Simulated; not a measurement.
# VMo2S4: from a guess to a relaxed structure, part 2 of 3

The task: take a trial cell of VMo2S4 to zero force and stress.

DFT PBE, scalar-relativistic, plane waves, PAW. The steps go on from the part before.

## Step 4: Full relaxation

The end of the coarse run is made exact in the group found at a tolerance of 0.06 Å and reduced to its primitive cell.

Contents of input.yaml:

```yaml
crystal:
  lattice:
    - [6.7704603381, 0.0, 0.0]
    - [-3.385230169, 5.8633906481, 0.0]
    - [0.0, 0.0, 4.2489650773]
  atoms:
    - { symbol: V, position: [0.6666666667, 0.3333333333, 0.5], spin: -1.74 }
    - { symbol: Mo, position: [0.0, 0.0, 0.5], spin: 1.1 }
    - { symbol: Mo, position: [0.6666666667, 0.3333333333, 0.0], spin: 1.1 }
    - { symbol: S, position: [0.3333333333, 0.6666666667, 0.0], spin: -1.48 }
    - { symbol: S, position: [0.8624146329, 0.1375853671, 0.0] }
    - { symbol: S, position: [0.8624146329, 0.7248292659, 0.0] }
    - { symbol: S, position: [0.2751707341, 0.1375853671, 0.0] }
basis:
  ecutwfc: 420
kpoints:
  mp_grid: { grid: [6, 6, 10] }
hamiltonian:
  xc: pbe
scf:
  occupations: { method: gaussian, width: 0.1 }
output:
  forces: true
  stress: true
  eigenvalues: true
  populations: true
magnetization:
  spin_polarized: true
relax:
  adjacent_minimum: "off"
  f_tol: 0.01
  max_steps: 80
  cell: { stress_tol: 0.05 }
```

Command:

```console
> dft run input.yaml --threads 1 --pin off --max-ram 2560MiB --backend cpu --events-out ev --progress --plain --runs-dir out
```

Log:

```text
Warning: RAYON_NUM_THREADS=1 ignored (pool sized by the plan → 1); use --threads N
Engine: dft, x86_64-unknown-linux-gnu
Pseudopotentials: kind: paw
Pseudopotential: V, paw, valence charge 13, recommended cutoff 420 eV (normal), V.paw
Pseudopotential: Mo, paw, valence charge 14, recommended cutoff 420 eV (normal), Mo.paw
Pseudopotential: S, paw, valence charge 6, recommended cutoff 420 eV (normal), S.paw
Functional definition: PBE
  parameter kappa = 0.804
  parameter beta = 0.06672455060314922
  exchange = pbe_x(kappa = kappa, mu = beta*pi^2/3)
  correlation = pbe_c(beta = beta)
Crystal: 7 atoms, lattice volume = 168.675 Å³
Basis set: ecut = 420 eV, 3267 PW (Γ), exchange–correlation on 96×96×60 points (8 copies of the dense FFT grid, shifted against one another)
Bands: 43, of which v1, the nominal top of the filled ones, is band 33 counted from 1 (32 counted from 0)
Symmetry: 12 space group operations
Space group: P-6m2 (ITA 187), of the structure as read, at distance tolerance 5.5e-5 Å
Magnetic group: BNS 187.209 (UNI 1439), of the structure as read, at distance tolerance 5.5e-5 Å
k-points: 42 of 360 (time reversal used)
Non-local potential: V, projectors of the file, l = 0: 3, l = 1: 2, l = 2: 3, l = 3: 1
Non-local potential: Mo, projectors of the file, l = 0: 3, l = 1: 2, l = 2: 2, l = 3: 1
Non-local potential: S, projectors of the file, l = 0: 2, l = 1: 2, l = 2: 2
PAW form: soft (Blöchl's): semilocal exchange-correlation on the pseudo side does not see the compensation charge
PAW one-centre angular grid: V, 590 points (default); XC on 64 Gauss nodes
PAW one-centre angular grid: Mo, 590 points (default); XC on 64 Gauss nodes
PAW one-centre angular grid: S, 110 points (default); XC on 64 Gauss nodes
Starting moments: Σ|m| = 5.42 μB on 4 of 7 sites
Initial wavefunctions: pseudopotential atomic-orbital guess
Functional: x = pbe(κ = 0.804, μ = 0.2195149727645171), c = pbe(β = 0.06672455060314922)
SCF iter   1: F=—  HF=-16422.850775 eV  |F-HF|=—  |Δ(HF+E_count)|=         —  Δρ=5.44e-2 (↑4.41e-2 ↓5.44e-2)  dr2=3.42e1  dr2_m=4.06e-1  M=-2.280 μB ∫|m|=5.491 μB  β_m=0.30  ethr=3.10e-3  ⟨swp⟩=5.9  Hψ=13884  notcnv=0
Mixer restart at iter 1: flushing history
preconditioner: auto → Kerker (q_TF=auto, 2.327 Å⁻¹)  [metal: Δε(μ)=0.003 eV  Ē_g=6.318 eV  σ=0.100 eV  W_gap=0.02  n_scr=32 (ndim 8)  ℏωp=18.3 eV  f_vac=0.048  D(μ)=10.84/eV (n_scr^D=112)]
spin=Collinear: Kerker preconditioning applied to the charge; magnetization (m = ρ↑ − ρ↓) channel mixes plain (no charge-response kernel on spin).
SCF iter   2: F=—  HF=-16425.277995 eV  |F-HF|=—  |Δ(HF+E_count)|=    2.43e0  Δρ=3.04e-2 (↑2.54e-2 ↓3.04e-2)  dr2=1.30e1  dr2_m=1.56e-1  M=-2.229 μB ∫|m|=5.518 μB  β_m=0.48  ethr=3.10e-3  ⟨swp⟩=3.0  Hψ=8030  notcnv=0  defer=153
SCF iter   3: F=—  HF=-16425.353075 eV  |F-HF|=—  |Δ(HF+E_count)|=   7.51e-2  Δρ=1.02e-2 (↑1.02e-2 ↓9.42e-3)  dr2=1.15e0  dr2_m=3.47e-2  M=-2.232 μB ∫|m|=5.609 μB  β_m=0.65  ethr=3.10e-3  ⟨swp⟩=3.0  Hψ=7922  notcnv=0  defer=147
SCF iter   4: F=—  HF=-16425.406124 eV  |F-HF|=—  |Δ(HF+E_count)|=   5.30e-2  Δρ=8.10e-3 (↑6.76e-3 ↓8.10e-3)  dr2=3.60e-1  dr2_m=2.88e-2  M=-2.030 μB ∫|m|=5.677 μB  β_m=0.71  ethr=1.77e-3  ⟨swp⟩=3.0  Hψ=6187  notcnv=0  defer=157
SCF iter   5: F=—  HF=-16425.571546 eV  |F-HF|=—  |Δ(HF+E_count)|=   1.65e-1  Δρ=3.80e-3 (↑3.80e-3 ↓2.73e-3)  dr2=6.55e-2  dr2_m=1.07e-2  M=-1.887 μB ∫|m|=5.745 μB  β_m=0.86  ethr=5.54e-4  ⟨swp⟩=2.5  Hψ=5544  notcnv=0  defer=147
SCF iter   6: F=—  HF=-16425.674201 eV  |F-HF|=—  |Δ(HF+E_count)|=         —  Δρ=6.94e-3 (↑6.15e-3 ↓6.94e-3)  dr2=2.76e-2  dr2_m=6.25e-2  M=-1.238 μB ∫|m|=6.139 μB  β_m=0.86  ethr=1.01e-4  ⟨swp⟩=2.1  Hψ=5832  notcnv=0  defer=143
Mixer restart at iter 6: flushing history
SCF iter   7: F=—  HF=-16425.690690 eV  |F-HF|=—  |Δ(HF+E_count)|=   1.65e-2  Δρ=3.83e-3 (↑3.17e-3 ↓3.83e-3)  dr2=3.11e-2  dr2_m=1.67e-2  M=-1.032 μB ∫|m|=6.292 μB  β_m=0.93  ethr=4.24e-5  ⟨swp⟩=2.0  Hψ=6172  notcnv=0  defer=139
SCF iter   8: F=—  HF=-16425.683811 eV  |F-HF|=—  |Δ(HF+E_count)|=   6.88e-3  Δρ=7.92e-4 (↑7.47e-4 ↓7.92e-4)  dr2=4.98e-3  dr2_m=2.62e-4  M=-0.921 μB ∫|m|=6.452 μB  β_m=0.96  ethr=4.24e-5  ⟨swp⟩=2.0  Hψ=7018  notcnv=0  defer=141
SCF iter   9: F=—  HF=-16425.690437 eV  |F-HF|=—  |Δ(HF+E_count)|=   6.63e-3  Δρ=8.95e-4 (↑7.84e-4 ↓8.95e-4)  dr2=4.28e-3  dr2_m=5.54e-4  M=-1.010 μB ∫|m|=6.494 μB  β_m=0.98  ethr=7.66e-6  ⟨swp⟩=2.0  Hψ=6577  notcnv=0  defer=141
SCF iter  10: F=—  HF=-16425.691582 eV  |F-HF|=—  |Δ(HF+E_count)|=   1.14e-3  Δρ=5.39e-4 (↑5.39e-4 ↓2.63e-4)  dr2=2.43e-3  dr2_m=1.25e-4  M=-1.019 μB ∫|m|=6.498 μB  β_m=0.99  ethr=6.58e-6  ⟨swp⟩=2.0  Hψ=5996  notcnv=0  defer=140
SCF iter  11: F=—  HF=-16425.691285 eV  |F-HF|=—  |Δ(HF+E_count)|=   2.97e-4  Δρ=2.19e-4 (↑9.71e-5 ↓2.19e-4)  dr2=2.08e-4  dr2_m=1.10e-5  M=-1.001 μB ∫|m|=6.498 μB  β_m=0.99  ethr=3.74e-6  ⟨swp⟩=2.0  Hψ=4683  notcnv=0  defer=140
SCF iter  12: F=—  HF=-16425.691345 eV  |F-HF|=—  |Δ(HF+E_count)|=   5.96e-5  Δρ=1.05e-4 (↑9.48e-5 ↓1.05e-4)  dr2=8.94e-5  dr2_m=7.66e-6  M=-0.990 μB ∫|m|=6.488 μB  β_m=1.00  ethr=3.20e-7  ⟨swp⟩=2.1  Hψ=5546  notcnv=0  defer=140
SCF iter  13: F=—  HF=-16425.690924 eV  |F-HF|=—  |Δ(HF+E_count)|=   4.21e-4  Δρ=8.58e-5 (↑6.94e-5 ↓8.58e-5)  dr2=6.11e-5  dr2_m=4.25e-6  M=-0.989 μB ∫|m|=6.488 μB  β_m=1.00  ethr=1.37e-7  ⟨swp⟩=2.0  Hψ=4138  notcnv=0  defer=140
SCF iter  14: F=—  HF=-16425.690922 eV  |F-HF|=—  |Δ(HF+E_count)|=   1.87e-6  Δρ=3.89e-5 (↑1.26e-5 ↓3.89e-5)  dr2=7.08e-6  dr2_m=6.14e-7  M=-0.993 μB ∫|m|=6.491 μB  β_m=1.00  ethr=9.40e-8  ⟨swp⟩=1.9  Hψ=4162  notcnv=0  defer=140
SCF iter  15: F=—  HF=-16425.690922 eV  |F-HF|=—  |Δ(HF+E_count)|=   4.35e-7  Δρ=1.93e-5 (↑6.32e-6 ↓1.93e-5)  dr2=1.78e-6  dr2_m=1.14e-7  M=-0.993 μB ∫|m|=6.491 μB  β_m=1.00  ethr=1.09e-8  ⟨swp⟩=1.5  Hψ=3690  notcnv=0  defer=140
SCF iter  16: F=—  HF=-16425.690922 eV  |F-HF|=—  |Δ(HF+E_count)|=   4.92e-8  Δρ=1.93e-6 (↑1.56e-6 ↓1.93e-6)  dr2=4.71e-8  dr2_m=1.03e-9  M=-0.993 μB ∫|m|=6.491 μB  β_m=1.00  ethr=2.74e-9  ⟨swp⟩=2.0  Hψ=4363  notcnv=0  defer=140
SCF iter  17: F=-16425.690922 eV  HF=-16425.690922 eV  |F-HF|=1.27e-8  |Δ(HF+E_count)|=   2.38e-8  Δρ=1.79e-6 (↑9.77e-7 ↓1.79e-6)  dr2=1.76e-8  dr2_m=1.04e-9  M=-0.993 μB ∫|m|=6.491 μB  ethr=7.25e-11  ⟨swp⟩=9.0  Hψ=13395  notcnv=0
SCF 1 converged in 17 iterations: F = -16425.690922 eV  dr2 = 1.76e-8
relax step   1: F+E_penalty+E_count = -16425.69092247 eV  Δ(F+E_penalty+E_count) = +0.000e0 eV  max|allowed force component| = 1.372e-2 eV/Å  Δτ_max = 0.0000 Å  P = +0.669 GPa  Ω = 168.675 Å³  (17 SCF iters, dr2 threshold 1.00e-7 eV, accepted)
[... 21 lines left out ...]
relax step   2: F+E_penalty+E_count = -16425.69974983 eV  Δ(F+E_penalty+E_count) = -8.827e-3 eV  max|allowed force component| = 6.975e-2 eV/Å  Δτ_max = 0.0012 Å  P = +0.035 GPa  Ω = 169.874 Å³  energy of the carried Pulay correction = -1.323e-4 eV  (11 SCF iters, dr2 threshold 7.00e-7 eV, accepted)
[... 15 lines left out ...]
relax step   3: F+E_penalty+E_count = -16425.70129614 eV  Δ(F+E_penalty+E_count) = -1.546e-3 eV  max|allowed force component| = 3.392e-3 eV/Å  Δτ_max = 0.0030 Å  P = -0.069 GPa  Ω = 170.089 Å³  energy of the carried Pulay correction = -1.560e-4 eV  (10 SCF iters, dr2 threshold 5.94e-7 eV, accepted)
[... 18 lines left out ...]
relax step   4: F+E_penalty+E_count = -16425.70147576 eV  Δ(F+E_penalty+E_count) = -1.796e-4 eV  max|allowed force component| = 5.235e-4 eV/Å  Δτ_max = 0.0006 Å  P = -0.043 GPa  Ω = 169.866 Å³  energy of the carried Pulay correction = -1.314e-4 eV  (12 SCF iters, dr2 threshold 3.13e-8 eV, accepted)
[... 19 lines left out ...]
relax step   5: F+E_penalty+E_count = -16425.70160966 eV  Δ(F+E_penalty+E_count) = -1.339e-4 eV  max|allowed force component| = 5.082e-4 eV/Å  Δτ_max = 0.0000 Å  P = -0.044 GPa  Ω = 169.866 Å³  stress off target by 4.90e-2 GPa  SCF on the basis re-selected at this cell (its energy is not comparable with the rows above)  (12 SCF iters)
basis re-selected at this cell: Δ(F+E_penalty+E_count) = -1.339e-4 eV, ΔP = -0.000 GPa vs the last step (what re-selecting the basis moved, of the pressure what is left beyond the Pulay correction that the steps carried, after the strain that the cell walked since its last selection, with what the two solves' SCF thresholds leave and, on support functions, any second-order correction that the steps lacked; it is no measure of the basis error at this ecutwfc). This SCF's stress stands 4.90e-2 GPa from its target on what of the cell is left free (relax.cell.stress_tol is 5.00e-2 GPa) and its largest allowed force component is 5.08e-4 eV/Å (relax.f_tol is 1.00e-2 eV/Å): within both
SCF converged after 12 iterations
Magnetization: -1.0425 μB (31.9787 up, 33.0213 down)
Absolute magnetization: 6.5778 μB (∫|ρ↑−ρ↓|, with the PAW one-centre terms)
Spin contamination: 2.4883 ħ² per cell (⟨S²⟩ above its minimum at these occupations)
Per-site moments (μB) at R_I (Å): [(-1.507870970448216, 0.8864310920961185), (1.843528741943215, 1.1078861994308271), (0.23304824804553492, 0.8864310920961185), (-1.3223958576959212, 1.4003392762512825), (-0.08119483287876851, 0.9443170329728728), (-0.0811948328787686, 0.9443170329728723), (-0.08119483287876839, 0.9443170329728717)]
Free energy (F): -16425.701610 eV
Harris-Foulkes:  -16425.701610 eV  (|F-HF|=7.28e-12)
Internal energy: -16425.646417 eV  (E = F + TS)
E sigma→0 (E₀):  -16425.674013 eV
Entropy (-TS):   -0.055193 eV (-7.885 meV/atom)
Fermi energy:    6.883412 eV
--- Per-component energies (eV) ---
  E_band       = -761.503295
  E_kinetic    = 1642.647160
  E_local      = -6273.554829  (includes V_loc(G=0)·N_el)
  E_nonlocal   = 369.521953
  E_hartree    = 2489.309951
  E_xc         = -876.848430
  E_vxc        = -960.931265  (∫ρ·V_xc dr)
  E_paw        = -9924.487125  (= ΣΔE_a)
  E_vpaw       = -517.806665  (= ΣTr[D̂ρ^β])
  E_aug_tail   = 0.000345  (compensation charges beyond the density's cutoff)
  E_ewald      = -3852.235441
  E_smearing   = -0.055193  (= −TS)
  E_closure    = -0.000000  (closes the sum)
  Σ components = -16425.701610   (vs F -16425.701610, Δ=0.00e0)
--- Forces (eV/Å), atoms counted from 1 ---
  atom   1  V      0.00000000     0.00000000     0.00000000
  atom   2  Mo    -0.00000000    -0.00000000    -0.00000000
  atom   3  Mo     0.00000000     0.00000000     0.00000000
  atom   4  S      0.00000000    -0.00000000    -0.00000000
  atom   5  S      0.00044013    -0.00025411    -0.00000000
  atom   6  S      0.00000000     0.00050821     0.00000000
  atom   7  S     -0.00044013    -0.00025411    -0.00000000
  max |Σ_I F_I| component: 1.60e-16 eV/Å
--- Stress (GPa, compression-positive) ---
       -0.048974      -0.000000       0.000000
       -0.000000      -0.048974       0.000000
        0.000000       0.000000      -0.032826
  P = ⅓ Tr σ = -0.0436 GPa (-0.436 kbar)
--- Band table (eV; the first three rows and the last of 84) ---
  k-point 0 ↑: bands = ["-56.0962", "-55.1671", "-53.8590", "-31.6812", "-29.7288", "-29.7288", "-29.2925", "-29.2925", "-29.2661", "-28.1483", "-28.1483", "-27.0314", "-7.3096", "-5.4934", "-5.4934", "-3.3307", "0.1379", "2.3288", "2.3288", "2.6194", "2.6194", "3.2206", "3.3758", "3.8006", "3.8006", "4.3574", "4.3574", "5.6932", "5.9630", "5.9630", "6.2133", "7.1541", "7.5537", "7.5537", "8.1186", "8.8180", "8.8180", "8.8221", "8.8221", "9.1905", "9.1905", "11.6062", "11.6062"]
[... 3 lines left out ...]
--- Relaxed structure (4 steps of the walk, 4 accepted, 1 SCFs on fresh bases) ---
  F+E_penalty+E_count = -16425.70160966 eV   max|allowed force component| = 5.082e-4 eV/Å   (the final SCF, on the basis selected at the relaxed cell)
  cell:  # Å, volume = 169.8656 Å³
    - [6.755568689387471, -2.880409274681021e-11, -4.969601868333598e-30]
    - [-3.37778434466879, 5.850494102034697, 1.00955199117549e-18]
    - [4.936877251231441e-34, 7.315820165588454e-19, 4.297847719253909]
  atoms:
    - { symbol: V, position: [0.6666666666666665, 0.3333333333333334, 0.5000000000000001] }
    - { symbol: Mo, position: [-4.229222927795868e-17, 1.3256564423770064e-18, 0.5000000000000001] }
    - { symbol: Mo, position: [0.6666666666666665, 0.3333333333333334, 6.018531076210112e-35] }
    - { symbol: S, position: [0.3333333333333333, 0.6666666666666667, -9.62964972193618e-35] }
    - { symbol: S, position: [0.8623128269180755, 0.13768717308192466, 2.5995494731462832e-21] }
    - { symbol: S, position: [0.8623128269180754, 0.7246256538361509, -5.199098946254072e-21] }
    - { symbol: S, position: [0.27537434616384926, 0.13768717308192466, 2.599549473107939e-21] }
--- Löwdin populations: 7 sites ---
  site symbol       q [e]    m [muB]
     0      V     12.3444    -2.1401
     1     Mo     13.4688     2.4612
     2     Mo     13.9052     0.3960
     3      S      6.2884    -1.4741
     4      S      6.2027    -0.1031
     5      S      6.2027    -0.1031
     6      S      6.2027    -0.1031
  spilling = 0.005927 (of n_electrons = 65.000000)
```

It took 3.7 min on 1 thread of Intel Xeon 6975P-C (Granite Rapids), shared host; peak memory 0.76 GiB.

Relaxation path:

| step | energy from step 1 (eV/cell) | largest force component (eV/Å) | pressure (GPa) | volume (Å³) |
| --- | --- | --- | --- | --- |
| 1 | 0.0000 | 0.0137 | 0.67 | 168.67 |
| 2 | -0.0088 | 0.0697 | 0.03 | 169.87 |
| 3 | -0.0104 | 0.0034 | -0.07 | 170.09 |
| 4 | -0.0106 | 0.0005 | -0.04 | 169.87 |
| 5 | -0.0107 | 0.0005 | -0.04 | 169.87 |

Step 1 is the start. Step 5 repeats the geometry before it on a plane-wave basis chosen anew for that cell, so its energy need not be comparable with the rows above.

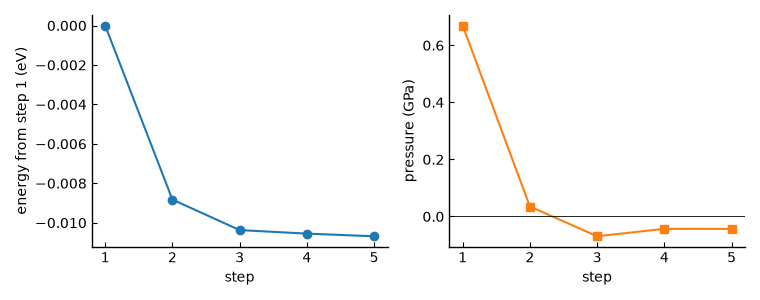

Energy and pressure along the relaxation.

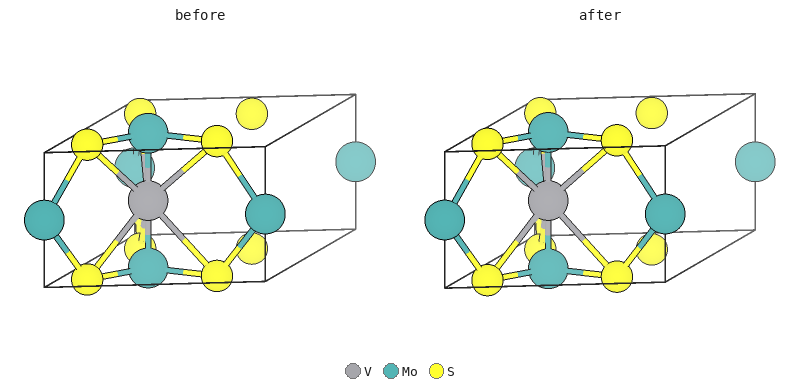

The structure before (left) and after (right) the relaxation, drawn at the same scale. The change is too small to see at this scale.

|  | before | after | change |
| --- | --- | --- | --- |
| a (Å) | 6.770 | 6.756 | -0.2 % |
| b (Å) | 6.770 | 6.756 | -0.2 % |
| c (Å) | 4.249 | 4.298 | +1.2 % |
| volume (Å³/atom) | 24.10 | 24.27 | +0.7 % |
| shortest distance (Å) | 2.124 | 2.149 | +1.2 % |
| space group (0.01 Å) | P-6m2 | P-6m2 | same |

The run keeps the 12 symmetry operations of the start, so it could not have lowered the symmetry.

Per atom:

```
atom  moment in the atom's sphere (μB)  Löwdin electrons
  V1                             -1.51             12.34
 Mo2                              1.84             13.47
 Mo3                              0.23             13.90
  S4                             -1.32              6.29
  S5                             -0.08              6.20
  S6                             -0.08              6.20
  S7                             -0.08              6.20
```

The Löwdin counts miss 0.39 of the 65 electrons, which the atomic orbitals do not span, so they are no charges.

(Continued in part 3 of 3.)
